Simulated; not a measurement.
# What NaMgBr3 (model cell, started as cubic perovskite with Mg in the octahedra) distorts into

Aim: this structure of NaMgBr3 (model cell, started as cubic perovskite with Mg in the octahedra) is to be tested for unstable modes, and one is followed downhill.

Program: an electronic-structure code. Level of theory: DFT PBE, scalar-relativistic, plane waves, PAW. Results are calculated unless marked as measured.

The structure was built from a prototype and need not be the compound's stable phase.

## Step 1: The structure

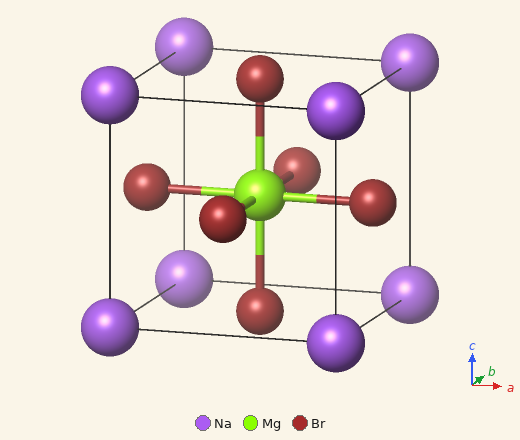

Start, viewed slightly off an axis; sodium purple, magnesium green, bromine red. Some periodic images of atoms are drawn too.

## Step 2: Response at finite wavevector

The cell comes from relaxations at this level that are not shown. Stability and thermal properties need the whole zone. Linear response on a 2×2×2 q mesh gives force constants as far as a supercell of that size would, and the tensors from the zone-centre run are typed in so that the long-range dipole term is interpolated apart.

input.yaml

```yaml
crystal:
  lattice:
    - [5.3131069714, 0.0, 0.0]
    - [0.0, 5.3131069714, 0.0]
    - [0.0, 0.0, 5.3131069714]
  atoms:
    - { symbol: Na, position: [0.0, 0.0, 0.0] }
    - { symbol: Mg, position: [0.5, 0.5, 0.5] }
    - { symbol: Br, position: [0.5, 0.5, 0.0] }
    - { symbol: Br, position: [0.5, 0.0, 0.5] }
    - { symbol: Br, position: [0.0, 0.5, 0.5] }
kpoints:
  mp_grid: { grid: [4, 4, 4] }
hamiltonian:
  xc: pbe
scf:
  occupations: { method: fixed }
output:
  eigenvalues: true
phonons:
  method: dfpt
  qmesh: [2, 2, 2]
  temperatures: { t_max: 1000, t_step: 50 }
  qpath:
    path:
      - [[0.0, 0.0, 0.0], [0.0, 0.5, 0.0], [0.5, 0.5, 0.0], [0.0, 0.0, 0.0], [0.5, 0.5, 0.5], [0.0, 0.5, 0.0]]
      - [[0.5, 0.5, 0.5], [0.5, 0.5, 0.0]]
    npoints: 10
  non_analytic_term:
    high_frequency_dielectric_tensor: [[3.1543, 0.0, 0.0], [0.0, 3.1543, 0.0], [0.0, 0.0, 3.1543]]
    born_effective_charges:
      - { species: Na, tensor: [[1.3661, 0.0, 0.0], [0.0, 1.3661, 0.0], [0.0, 0.0, 1.3661]] }
      - { species: Mg, tensor: [[2.4355, 0.0, 0.0], [0.0, 2.4355, 0.0], [0.0, 0.0, 2.4355]] }
      - { species: Br, tensor: [[-0.8514, 0.0, 0.0], [0.0, -0.8514, 0.0], [0.0, 0.0, -2.0989]] }
      - { species: Br, tensor: [[-0.8514, 0.0, 0.0], [0.0, -2.0989, 0.0], [0.0, 0.0, -0.8514]] }
      - { species: Br, tensor: [[-2.0989, 0.0, 0.0], [0.0, -0.8514, 0.0], [0.0, 0.0, -0.8514]] }
    source: "zone-centre run at this cell"
```

Launch:

```
dft run input.yaml --threads 4 --pin off --max-ram 14336MiB --backend cpu --events-out ev --progress --plain --runs-dir out
```

Numbers of over 12 decimals in the logs are rounded to 6 here.

The log of the run:

```text
Engine: dft, aarch64-unknown-linux-gnu
Pseudopotentials: kind: paw
Pseudopotential: Na, paw, valence charge 9, recommended cutoff 420 eV (normal), Na.paw
Pseudopotential: Mg, paw, valence charge 10, recommended cutoff 420 eV (normal), Mg.paw
Pseudopotential: Br, paw, valence charge 7, recommended cutoff 420 eV (normal), Br.paw
Functional definition: PBE
  parameter kappa = 0.804
  parameter beta = 0.066725
  exchange = pbe_x(kappa = kappa, mu = beta*pi^2/3)
  correlation = pbe_c(beta = beta)
Crystal: 5 atoms, lattice volume = 149.984 Å³
Basis set: ecut = 420 eV, 2945 PW (Γ), exchange–correlation on 72×72×72 points (8 copies of the dense FFT grid, shifted against one another)
Bands: 25, of which v1, the nominal top of the filled ones, is band 20 counted from 1 (19 counted from 0)
Symmetry: 48 space group operations
k-points: 10 of 64
Non-local potential: Na, projectors of the file, l = 0: 3, l = 1: 2, l = 2: 1
Non-local potential: Mg, projectors of the file, l = 0: 3, l = 1: 2, l = 2: 1
Non-local potential: Br, projectors of the file, l = 0: 2, l = 1: 2, l = 2: 2
PAW form: soft (Blöchl's): semilocal exchange-correlation on the pseudo side does not see the compensation charge
PAW one-centre angular grid: Na, 110 points (default); XC on 64 Gauss nodes
PAW one-centre angular grid: Mg, 110 points (default); XC on 64 Gauss nodes
PAW one-centre angular grid: Br, 110 points (default); XC on 64 Gauss nodes
Initial density: superposition of atomic densities (neutral atoms: chi_scale 0, normalization atom), corrected by the library's trained network
Initial wavefunctions: pseudopotential atomic-orbital guess
Functional: x = pbe(κ = 0.804, μ = 0.219515), c = pbe(β = 0.066725)
SCF iter   1: F=—  HF=-11766.626827 eV  |F-HF|=—  |Δ(HF+E_count)|=         —  Δρ=5.11e-4  dr2=9.98e-4  ethr=1.77e-3  ⟨swp⟩=6.9  Hψ=1131  notcnv=0  defer=26
preconditioner: auto → Resta (q_TF=auto, 2.189 Å⁻¹)  ε∞=2.9  [insulator: Δε(μ)=2.756 eV  Ē_g=10.680 eV  n_scr=26 (ndim 8)  ℏωp=14.9 eV  f_vac=0.116  ε∞_Penn≈2.9]
SCF iter   2: F=—  HF=-11766.626426 eV  |F-HF|=—  |Δ(HF+E_count)|=   4.01e-4  Δρ=2.58e-4  dr2=3.36e-4  ethr=2.50e-6  ⟨swp⟩=2.5  Hψ=568  notcnv=0  defer=29
SCF iter   3: F=—  HF=-11766.626444 eV  |F-HF|=—  |Δ(HF+E_count)|=   1.76e-5  Δρ=9.84e-5  dr2=2.93e-5  ethr=8.41e-7  ⟨swp⟩=2.0  Hψ=353  notcnv=0  defer=26
SCF iter   4: F=—  HF=-11766.626444 eV  |F-HF|=—  |Δ(HF+E_count)|=   1.59e-8  Δρ=2.82e-5  dr2=2.56e-6  ethr=7.32e-8  ⟨swp⟩=2.5  Hψ=393  notcnv=0  defer=23
SCF iter   5: F=—  HF=-11766.626440 eV  |F-HF|=—  |Δ(HF+E_count)|=   3.89e-6  Δρ=9.44e-6  dr2=1.15e-7  ethr=6.40e-9  ⟨swp⟩=2.0  Hψ=430  notcnv=0  defer=22
SCF iter   6: F=—  HF=-11766.626440 eV  |F-HF|=—  |Δ(HF+E_count)|=   5.56e-8  Δρ=3.67e-6  dr2=1.47e-8  ethr=2.87e-10  ⟨swp⟩=2.0  Hψ=396  notcnv=0  defer=22
SCF iter   7: F=—  HF=-11766.626440 eV  |F-HF|=—  |Δ(HF+E_count)|=   1.04e-8  Δρ=6.50e-7  dr2=7.32e-10  ethr=3.68e-11  ⟨swp⟩=2.0  Hψ=424  notcnv=0  defer=22
SCF iter   8: F=—  HF=-11766.626440 eV  |F-HF|=—  |Δ(HF+E_count)|=  4.91e-10  Δρ=2.03e-7  dr2=4.66e-11  ethr=1.83e-12  ⟨swp⟩=2.0  Hψ=440  notcnv=0  defer=22
SCF iter   9: F=-11766.626440 eV  HF=-11766.626440 eV  |F-HF|=7.28e-12  |Δ(HF+E_count)|=  1.46e-11  Δρ=5.48e-8  dr2=4.84e-12  ethr=1.00e-12  ⟨swp⟩=13.7  Hψ=1645  notcnv=0
SCF 1 converged in 9 iterations: F = -11766.626440 eV  dr2 = 4.84e-12
  greatest PAW one-centre occupation: 1.000 electrons in one spin orbital (limit 2), on the Mg atom at site 1 (counted from 0), in its partial waves of l = 0
NSCF: frozen V_eff on 10 k-points
NSCF: frozen V_eff on 27 k-points
DFPT response loops at q = (0, 0, 0) (fractional): preconditioner auto → none (the input reference at scf.mixing.eps_inf says where Resta's filter doesn't serve); β = 0.50; Broyden in place of MSR1
NSCF: frozen V_eff on 54 k-points
DFPT response loops at q = (0, 0, -0.5) (fractional): preconditioner auto → Resta (q_TF=auto, 2.189 Å⁻¹)  ε∞=4.7 (no band partly filled); β = 1.00, the filter's whole step (`scf.mixing.beta` (0.50) is not read by the response loops at its default; to damp them type it under 1.00, their step now; it binds the ground state too); Broyden in place of MSR1
NSCF: frozen V_eff on 54 k-points
DFPT response loops at q = (0, -0.5, -0.5) (fractional): mixed as the last ones told, above
NSCF: frozen V_eff on 54 k-points
DFPT response loops at q = (-0.5, -0.5, -0.5) (fractional): mixed as the last ones told, above
SCF converged after 9 iterations
Free energy (F): -11766.626440 eV
Harris-Foulkes:  -11766.626440 eV  (|F-HF|=7.28e-12)
Internal energy: -11766.626440 eV  (E = F + TS)
E sigma→0 (E₀):  -11766.626440 eV
Fermi energy:    1.941206 eV
--- Per-component energies (eV) ---
  E_band       = -676.560615
  E_kinetic    = 598.399412
  E_local      = -3978.789365  (includes V_loc(G=0)·N_el)
  E_nonlocal   = 420.965013
  E_hartree    = 1393.316399
  E_xc         = -862.761505
  E_vxc        = -399.799130  (∫ρ·V_xc dr)
  E_paw        = -7295.980245  (= ΣΔE_a)
  E_vpaw       = -103.969299  (= ΣTr[D̂ρ^β])
  E_aug_tail   = 0.000007  (compensation charges beyond the density's cutoff)
  E_ewald      = -2041.776156
  E_smearing   = -0.000000  (= −TS)
  E_closure    = 0.000000  (closes the sum)
  Σ components = -11766.626440   (vs F -11766.626440, Δ=0.00e0)
--- Band table (eV; the first three rows and the last of 10) ---
  k-point 0: bands = [... 16 lower, 1.1466, 1.4161, 1.4161, 1.4161, 4.6935, 5.1501, 8.9902, 8.9902, ... 1 higher]
  k-point 1: bands = [... 16 lower, 0.9565, 1.0370, 1.3383, 1.3383, 5.6229, 5.8479, 8.6408, 9.1949, ... 1 higher]
  k-point 2: bands = [... 16 lower, 0.6811, 0.9338, 1.3236, 1.3236, 6.9325, 6.9746, 7.5070, 9.4786, ... 1 higher]
  k-point 9: bands = [... 16 lower, 0.8385, 1.9412, 1.9412, 1.9412, 5.8272, 7.7971, 7.7971, 7.7971, ... 1 higher]
--- Phonons (Γ-DFPT): 4 representative perturbations + reference (Σ response iterations 12) ---
  ASR residual: 1.288e-4 → 0.000e0 eV/Å²; symmetrization residual: 4.860e-6 eV/Å²
  ASR residual per site (eV/Å²): 1.73e-5 1.29e-4 3.87e-5 3.87e-5 3.87e-5
  Γ frequencies (cm⁻¹): -78.87 -78.87 -78.87 0.00 0.00 0.00 24.95 24.95 24.95 84.53 84.53 84.53 202.97 202.97 202.97
--- Phonons (arbitrary-q DFPT): 4 irreducible q on the 2×2×2 mesh ---
  q = [0.0000, 0.0000, 0.0000] (star 1, of the zone-centre solve; hermiticity 1.80e-6, symmetrization 9.17e-13): -78.87 -78.87 -78.87 -0.00 0.00 0.00 24.95 24.95 24.95 84.53 84.53 84.53 202.97 202.97 202.97
  q = [0.0000, 0.0000, -0.5000] (star 3, 9 solved perturbations in 216 linear systems a pass and spin channel, the states on 27 of 64 k-point pairs; hermiticity 9.58e-7, symmetrization 2.01e-8): -73.21 -73.21 11.53 11.53 31.69 50.15 50.15 56.88 63.02 86.34 86.34 163.87 202.29 202.29 240.36
  q = [0.0000, -0.5000, -0.5000] (star 3, 9 solved perturbations in 216 linear systems a pass and spin channel, the states on 27 of 64 k-point pairs; hermiticity 1.30e-6, symmetrization 6.65e-8): -67.92 -67.92 -64.86 -57.80 42.80 42.80 62.43 62.43 82.63 91.86 105.48 173.01 201.78 248.59 248.59
  q = [-0.5000, -0.5000, -0.5000] (star 1, 4 solved perturbations in 81 linear systems a pass and spin channel, the states on 27 of 64 k-point pairs; hermiticity 1.06e-6, symmetrization 2.06e-8): -74.35 -74.35 -74.35 -58.02 -58.02 -58.02 86.27 86.27 86.27 103.91 103.91 185.17 253.31 253.31 253.31
  sum rule: each row above includes the acoustic sum rule's correction from the zone centre's row sums; it moved no ω² by more than (1.20 cm⁻¹)²
  mesh force constants: q→R imaginary residual 4.19e-18; ASR residual 1.288e-4 → 0.000e0 eV/Å²; symmetrization residual 7.105e-15 eV/Å²
  interpolated dispersion: 63 rows × 15 modes
  density of states and harmonic sums: on the 12×12×12 q-mesh, interpolated from the force constants of a 2×2×2 supercell (with the dipole–dipole term of supplied tensors)
  largest difference from the sums on the solved wave vectors: F 2.24e-1 eV, S 2.87e-4 and C_V 6.90e-5 eV/K
  zero-point energy: 0.078925 eV/cell   skipped modes (ω ≤ 0): 369, of them read as no rigid motion or as one in doubt: 366 (4.482e0 modes/cell left out, lowest -78.87 cm⁻¹)   left out of the sums: 2.99e-1 of the cell's modes: C_V's classical limit lies that fraction below 3 k_B per atom; for a crystal, a wire or a layer, F and S can be off by more, and a phonons.interpolated_qmesh denser along its periods is the remedy for the sampling
```

The job ended after 47 s (4 threads of Arm Neoverse V2, shared host; peak memory 0.68 GiB; 3 min of CPU time).

Reading the cycles: dr2 is the Hartree energy of the density residual (eV), the measure of convergence; HF is the Harris–Foulkes estimate of the energy, which meets the free energy F at convergence.

A gap read on the k-mesh alone can miss the band edges.

This step gave:

```yaml
gap_on_the_k_mesh: 2.752 eV
volume_per_atom: 30.00 Å³
sum_rule_residual_before_enforcement: 1.29e-4 eV/Å²
lowest_frequency_on_the_path: -78.87 cm⁻¹
point_group: m-3m
highest_frequency_on_the_path_or_at_a_solved_wavevector: 272.3 cm⁻¹
highest_optical_mode_at_the_zone_centre_no_lo_to_term: 203.0 cm⁻¹
lowest_optical_zone_centre_mode: -78.87 cm⁻¹
lowest_mode_on_the_q_mesh_acoustic_modes_at_gamma_apart: -78.87 cm⁻¹
```

Frequencies (cm⁻¹) solved at each irreducible wavevector; negative means imaginary. Frequencies by wavevector, by row:

| q in reciprocal lattice units | star | mode 1 | mode 2 | mode 3 | mode 4 | mode 13 | mode 14 | mode 15 |
| --- | --- | --- | --- | --- | --- | --- | --- | --- |
| 0 0 0 | 1 | -78.9 | -78.9 | -78.9 | 0 | 203 | 203 | 203 |
| 0 0 -0.5 | 3 | -73.2 | -73.2 | 11.5 | 11.5 | 202.3 | 202.3 | 240.4 |
| 0 -0.5 -0.5 | 3 | -67.9 | -67.9 | -64.9 | -57.8 | 201.8 | 248.6 | 248.6 |
| -0.5 -0.5 -0.5 | 1 | -74.3 | -74.3 | -74.3 | -58 | 253.3 | 253.3 | 253.3 |

Interpolated from a 2×2×2 q mesh, with the LO-TO term (at Γ the limit along the path; where Γ stands inside the path, tables give the limit on arrival). The phonon branches at the labelled points (cm⁻¹):

| point | branch 1 | branch 2 | branch 3 | branch 4 | branch 12 | branch 13 | branch 14 | branch 15 |
| --- | --- | --- | --- | --- | --- | --- | --- | --- |
| Γ | -79 | -79 | -21 | 0 | 99 | 203 | 203 | 272 |
| X | -73 | -73 | 12 | 12 | 164 | 202 | 202 | 240 |
| M | -68 | -68 | -65 | -58 | 173 | 202 | 249 | 249 |
| Γ | -79 | -79 | -21 | 0 | 99 | 203 | 203 | 272 |
| R | -74 | -74 | -74 | -58 | 185 | 253 | 253 | 253 |
| X | -73 | -73 | 12 | 12 | 164 | 202 | 202 | 240 |
| jump to R | -74 | -74 | -74 | -58 | 185 | 253 | 253 | 253 |
| M | -68 | -68 | -65 | -58 | 173 | 202 | 249 | 249 |

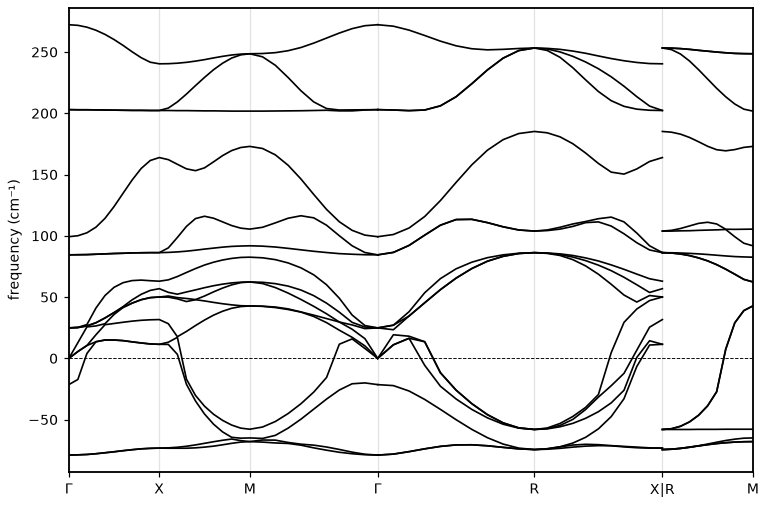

Phonon branches along the path.

Symmetry leaves 4 wavevectors to solve. The lowest mode among them, the acoustic zeros apart, lies at Γ and is imaginary, 78.9i cm⁻¹, so the energy falls along it.

## Step 3: The mode frozen in, largest atomic shift 0 Å

The mode followed lies at q = (0, 0, -0.5) with frequency 73.2i cm⁻¹ and is 2-fold degenerate, one of the unstable modes though not the softest. At small amplitude the distorted cell has space group no. 11 by a symmetry search on the positions. The undistorted cell that holds it gives the zero of energy on the same k mesh.

System of this step: NaMgBr3 (model cell, started as cubic perovskite with Mg in the octahedra). It takes space group Pm-3m (No. 221, cubic). The conventional cell has a = 5.313 Å, b = 5.313 Å, c = 5.313 Å, α = 90.00°, β = 90.00°, γ = 90.00°. Na has 12 Br at 3.76 Å nearest. Mg has 6 Br at 2.66 Å nearest. Nearest to Br lie 2 Mg at 2.66 Å and 4 Na at 3.76 Å. Br has 2 Mg at 2.66 Å and 4 Na at 3.76 Å nearest. Farther neighbours and most contacts between anions are not listed.

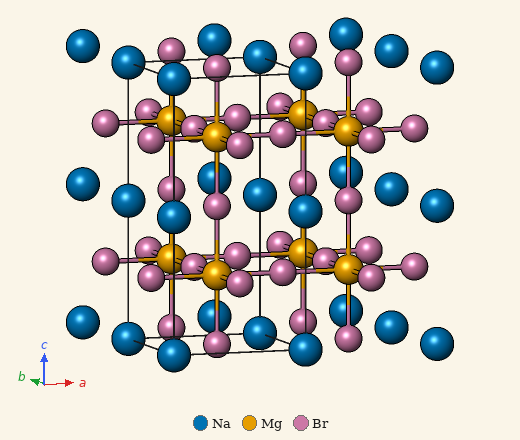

The cell of this step (sodium blue, magnesium orange, bromine pink). 2×2×1 cells are drawn. Some periodic images of atoms are drawn too.

input.yaml

```yaml
crystal:
  lattice:
    - [5.3131069714, 0.0, 0.0]
    - [0.0, 5.3131069714, 0.0]
    - [0.0, 0.0, 10.6262139428]
  atoms:
    - { symbol: Na, position: [0.0, 0.0, 0.0] }
    - { symbol: Na, position: [0.0, 0.0, 0.5] }
    - { symbol: Mg, position: [0.5, 0.5, 0.25] }
    - { symbol: Mg, position: [0.5, 0.5, 0.75] }
    - { symbol: Br, position: [0.5, 0.5, 0.5] }
    - { symbol: Br, position: [0.5, 0.5, 0.0] }
    - { symbol: Br, position: [0.5, 0.0, 0.25] }
    - { symbol: Br, position: [0.5, 0.0, 0.75] }
    - { symbol: Br, position: [0.0, 0.5, 0.25] }
    - { symbol: Br, position: [0.0, 0.5, 0.75] }
kpoints:
  mp_grid: { grid: [4, 4, 2] }
hamiltonian:
  xc: pbe
scf:
  occupations: { method: gaussian, width: 0.02 }
output:
  forces: true
  stress: true
  eigenvalues: true
```

The log of the run:

```text
[...]
Crystal: 10 atoms, lattice volume = 299.969 Å³
Basis set: ecut = 420 eV, 5851 PW (Γ), exchange–correlation on 72×72×144 points (8 copies of the dense FFT grid, shifted against one another)
Bands: 50, of which v1, the nominal top of the filled ones, is band 40 counted from 1 (39 counted from 0)
Symmetry: 32 space group operations
[...]
k-points: 12 of 32
[...]
k-point 0: bands = [... 36 lower, 1.3236, 1.4161, 1.4161, 1.4161, 4.6935, 5.1501, 6.9325, 6.9745, ... 4 higher]
  k-point 1: bands = [... 36 lower, 1.3383, 1.3383, 1.3383, 1.3383, 5.6229, 5.6229, 5.8478, 5.8478, ... 4 higher]
  k-point 2: bands = [... 36 lower, 1.1106, 1.3383, 1.3383, 1.5627, 5.6229, 5.8478, 7.0964, 7.4466, ... 4 higher]
  k-point 11: bands = [... 36 lower, 1.5252, 1.5252, 1.9349, 1.9349, 6.3350, 6.3350, 8.2201, 8.2201, ... 4 higher]
[key lines of the parts left out:]
SCF converged after 6 iterations
Free energy (F): -23533.252880 eV
Fermi energy:    3.317422 eV
P = ⅓ Tr σ = 0.0055 GPa (0.055 kbar)
```

Elapsed: 2 s, on 4 threads; peak memory 0.68 GiB; 7.2 s of CPU time.

Numbers from this step:

| Quantity | Value |
| --- | --- |
| pressure | 0.005500 GPa |
| energy from the undistorted cell | 0 meV/atom |

At this level the gap is 2.75 eV on the k-mesh of the self-consistent run, which can miss the band edges.

## Step 4: The mode frozen in, largest atomic shift 0.6 Å

The atoms are moved along the unstable eigenvector, the largest shift by 0.6 Å, with the cell fixed.

input.yaml, as its differences from that of step 3:

```diff
@@ -6,8 +6,8 @@
   atoms:
-    - { symbol: Na, position: [0.0, 0.0, 0.0] }
-    - { symbol: Na, position: [0.0, 0.0, 0.5] }
+    - { symbol: Na, position: [0.1114308311, -0.0183293471, 0.0] }
+    - { symbol: Na, position: [-0.1114308311, 0.0183293471, 0.5] }
     - { symbol: Mg, position: [0.5, 0.5, 0.25] }
     - { symbol: Mg, position: [0.5, 0.5, 0.75] }
-    - { symbol: Br, position: [0.5, 0.5, 0.5] }
-    - { symbol: Br, position: [0.5, 0.5, 0.0] }
+    - { symbol: Br, position: [0.5172182747, 0.4971677521, 0.5] }
+    - { symbol: Br, position: [0.4827817253, 0.5028322479, 0.0] }
     - { symbol: Br, position: [0.5, 0.0, 0.25] }
```

The log of the run:

```text
[...]
Crystal: 10 atoms, lattice volume = 299.969 Å³
Basis set: ecut = 420 eV, 5851 PW (Γ), exchange–correlation on 72×72×144 points (8 copies of the dense FFT grid, shifted against one another)
Bands: 50, of which v1, the nominal top of the filled ones, is band 40 counted from 1 (39 counted from 0)
Symmetry: 4 space group operations
[...]
k-points: 20 of 32
[...]
k-point 0: bands = [... 36 lower, 1.3496, 1.3728, 1.3796, 1.4142, 4.6401, 5.2953, 6.8504, 7.1157, ... 4 higher]
  k-point 1: bands = [... 36 lower, 1.3092, 1.3092, 1.3536, 1.3536, 5.5867, 5.5867, 5.9667, 5.9667, ... 4 higher]
  k-point 2: bands = [... 36 lower, 1.1197, 1.2772, 1.3585, 1.4281, 5.5888, 5.9697, 7.2420, 7.3672, ... 4 higher]
  k-point 19: bands = [... 36 lower, 1.5125, 1.5125, 1.9304, 1.9304, 6.5098, 6.5098, 8.1513, 8.1513, ... 4 higher]
[key lines of the parts left out:]
SCF converged after 6 iterations
Free energy (F): -23533.393862 eV
Fermi energy:    3.291189 eV
P = ⅓ Tr σ = 0.2378 GPa (2.378 kbar)
```

The job ended after 3.1 s (4 threads; peak memory 0.75 GiB; 12 s of CPU time).

This step gave:

- pressure: 0.2378 GPa
- gap on the k-mesh: 2.698 eV
- energy from the undistorted cell: -14.10 meV/atom

The energy, extrapolated to zero smearing, is -14.10 meV/atom against the undistorted cell.

The run ends at a pressure of 0.24 GPa, with forces up to 0.17 eV/Å.

## Step 5: Energy along the mode, all amplitudes (two of the runs are shown above)

An imaginary frequency means negative curvature, so the energy should fall and then rise again as anharmonic terms take over.

This step gave:

| Quantity | Value |
| --- | --- |
| depth at the lowest point sampled | 14.10 meV/atom |
| largest atomic shift at that point | 0.6 Å |

The energy from the parent by largest atomic shift:

| largest atomic shift (Å) | energy from the parent (meV/atom) |
| --- | --- |
| 0.000 | 0 |
| 0.040 | -0.078 |
| 0.080 | -0.313 |
| 0.140 | -0.951 |
| 0.220 | -2.31 |
| 0.320 | -4.73 |
| 0.450 | -8.79 |
| 0.600 | -14.1 |

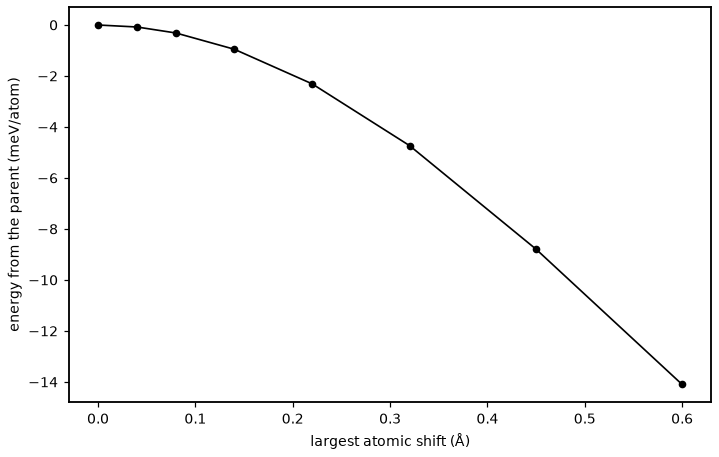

Energy from the parent, plotted against largest atomic shift.

Displacement at unit largest shift by atom:

| atom | x (Å) | y (Å) | z (Å) | size |
| --- | --- | --- | --- | --- |
| Na1 | 0.99 | -0.16 | 0.00 | 1.00 |
| Na2 | -0.99 | 0.16 | 0.00 | 1.00 |
| Mg3 | 0.00 | 0.00 | 0.00 | 0.00 |
| Mg4 | 0.00 | 0.00 | 0.00 | 0.00 |
| Br5 | 0.15 | -0.03 | 0.00 | 0.15 |
| Br6 | -0.15 | 0.03 | 0.00 | 0.15 |
| Br7 | 0.00 | 0.00 | 0.00 | 0.00 |
| Br8 | 0.00 | 0.00 | 0.00 | 0.00 |
| Br9 | 0.00 | 0.00 | 0.00 | 0.00 |
| Br10 | 0.00 | 0.00 | 0.00 | 0.00 |

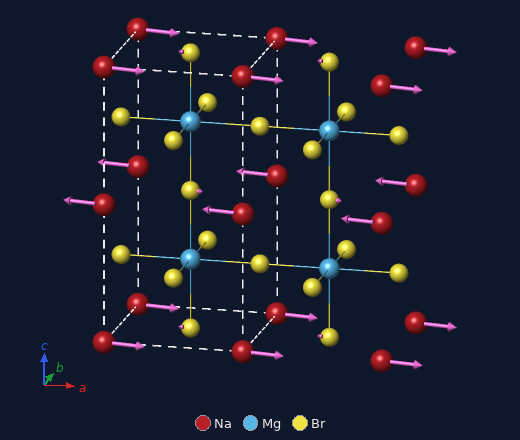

Displacement at unit largest shift as arrows, the longest 1.00 Å. 2×1×1 cells are drawn. Some periodic images of atoms are drawn too.

The lowest of the steps tried is the last one, at 0.6 Å, 14.1 meV/atom below the parent; the bottom of the well need not coincide with a step.

(Continued in part 2 of 3.)

[Logs are printed without paths, hosts, clocks, repeated set-up lines and the standing remarks that a program may print on its own settings, such as how far it seeks lower states.]

[Hosts, paths, dates, database ids (printed as entryN), source tags and the programs' standing remarks are cut or masked in the printed files.]
